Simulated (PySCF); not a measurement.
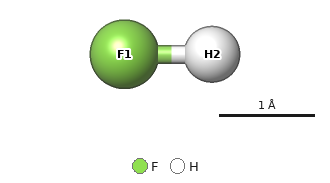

**Figure 1.** The structure (ball-and-stick view, seen on its broad side; atoms are numbered from 1 in the order of the input). Bond lengths as drawn: F–H 0.92 Å.

# Run report: HF, excited-state calculation

System: HF, SMILES F.
Method: TDDFT wB97X-D/aug-cc-pVTZ, vertical, gas phase, core orbitals frozen in the response (PySCF 2.14.0).

The geometry comes from this level: PBE0-D3(BJ)/def2-TZVP.

**Output**
```
coarse grid: 1712 points
cycle   1  E = -100.4228506519  dE = -8.183e-02  |g| = 4.914e-01  |ddm| = 2.163e+00
cycle   2  E = -100.4216291336  dE =  1.222e-03  |g| = 5.635e-01  |ddm| = 1.028e+00
cycle   3  E = -100.4618826107  dE = -4.025e-02  |g| = 2.503e-02  |ddm| = 5.085e-01
cycle   4  E = -100.4619533322  dE = -7.072e-05  |g| = 5.135e-03  |ddm| = 2.028e-02
cycle   5  E = -100.4619572394  dE = -3.907e-06  |g| = 4.524e-04  |ddm| = 7.177e-03
final grid: 16976 points
cycle   6  E = -100.4613582717  dE = -2.169e-05  |g| = 5.138e-03  |ddm| = 5.385e-02
cycle   7  E = -100.4613579157  dE =  3.560e-07  |g| = 5.373e-03  |ddm| = 1.142e-02
cycle   8  E = -100.4613614191  dE = -3.503e-06  |g| = 2.149e-04  |ddm| = 5.137e-03
cycle   9  E = -100.4613614318  dE = -1.275e-08  |g| = 2.860e-05  |ddm| = 4.070e-04
cycle  10  E = -100.4613614323  dE = -4.985e-10  |g| = 5.966e-06  |ddm| = 6.379e-05
```

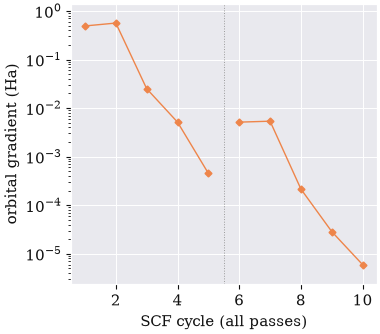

**Figure 2.** Convergence of the self-consistent field: orbital gradient against the SCF cycle. The dotted line marks the change from a coarse to the final integration grid. The first 5 cycles use a coarse grid, the final grid takes over at cycle 6, and the field converges after 10 cycles in all.

```
converged SCF energy = -100.4613614323

Static polarisability (au): isotropic 5.560, principal 5.101 5.101 6.477

Singlet excitations
state   eV       nm        f      main configurations
  1   9.7878    126.7   0.03596   H->L 0.85, H->L+1 0.10
  2   9.7878    126.7   0.03596   H-1->L 0.85, H-1->L+1 0.10
  3  12.4772     99.4   0.00296   H->L+1 0.73, H-1->L+1 0.13, H->L 0.09
  4  12.4772     99.4   0.00296   H-1->L+1 0.73, H->L+1 0.13, H-1->L 0.09
  5  13.5879     91.2   0.11028   H-2->L 0.76
  6  13.7346     90.3   0.00000   H->L+4 0.48, H-1->L+3 0.48
  7  13.7349     90.3   0.00000   H->L+3 0.48, H-1->L+4 0.48
  8  13.8382     89.6   0.00000   H-1->L+3 0.36, H->L+4 0.36, H-1->L+4 0.13
  9  14.0149     88.5   0.01069   H->L+2 0.94
 10  14.0149     88.5   0.01069   H-1->L+2 0.94

Triplet excitations (Tamm-Dancoff, eV): 9.4526 9.4526 12.2435 12.2435
Vertical ionisation energy (delta-SCF) = 16.1509 eV
```

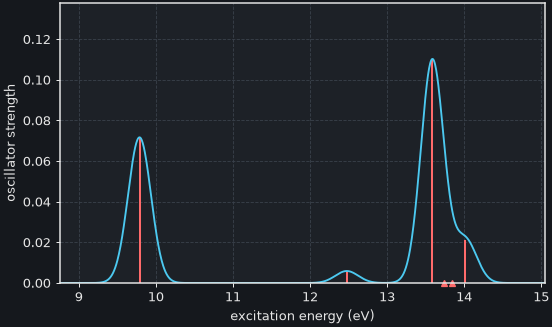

**Figure 3.** Computed excitations as sticks (degenerate states added up, dark ones marked on the axis), with a Gaussian envelope of 0.35 eV full width at half maximum, scaled to the tallest. Of the 10 states the lowest lies at 9.79 eV (f = 0.036); the strongest line is at 13.59 eV, or 91 nm (f = 0.110).

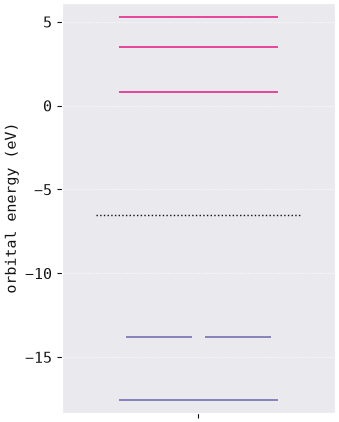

**Figure 4.** Orbital energies near the frontier; the dotted line parts filled from empty levels, and levels within 0.02 eV of each other stand side by side. Highest filled −13.83 eV, lowest empty 0.83 eV, 14.66 eV apart.

This output came from the following input.

**Input file**
```
{"job": {"kind": "uv", "xc": "wB97X-D", "basis": "aug-cc-pVTZ", "ip": true, "dynamic": false}, "charge": 0, "multiplicity": 1}
F      0.468439    -0.027768     0.000931
H     -0.450959    -0.001052    -0.013061
```

The first line tells a small driver script what to run in PySCF; the rest is the geometry in Å.

Launched with:
```bash
OMP_NUM_THREADS=1 python <driver script> task.json out
```

**Key numbers**

```json
{"quantity": "outcome", "value": "converged"}
{"quantity": "total energy", "value": "−100.461361 hartree"}
{"quantity": "HOMO", "value": "−13.83 eV"}
{"quantity": "LUMO", "value": "0.83 eV"}
{"quantity": "dipole moment", "value": "1.81 D"}
{"quantity": "mean polarisability", "value": "5.56 a.u."}
{"quantity": "vertical ionisation energy", "value": "16.15 eV"}
{"quantity": "lowest singlet excitation", "value": "9.79 eV"}
{"quantity": "hardware", "value": "1 CPU thread, shared host"}
{"quantity": "wall time", "value": "2.5 s"}
{"quantity": "peak memory", "value": "0.28 GiB"}
```

Hardware used: one thread of Arm Neoverse N1. The machine was shared with other jobs.
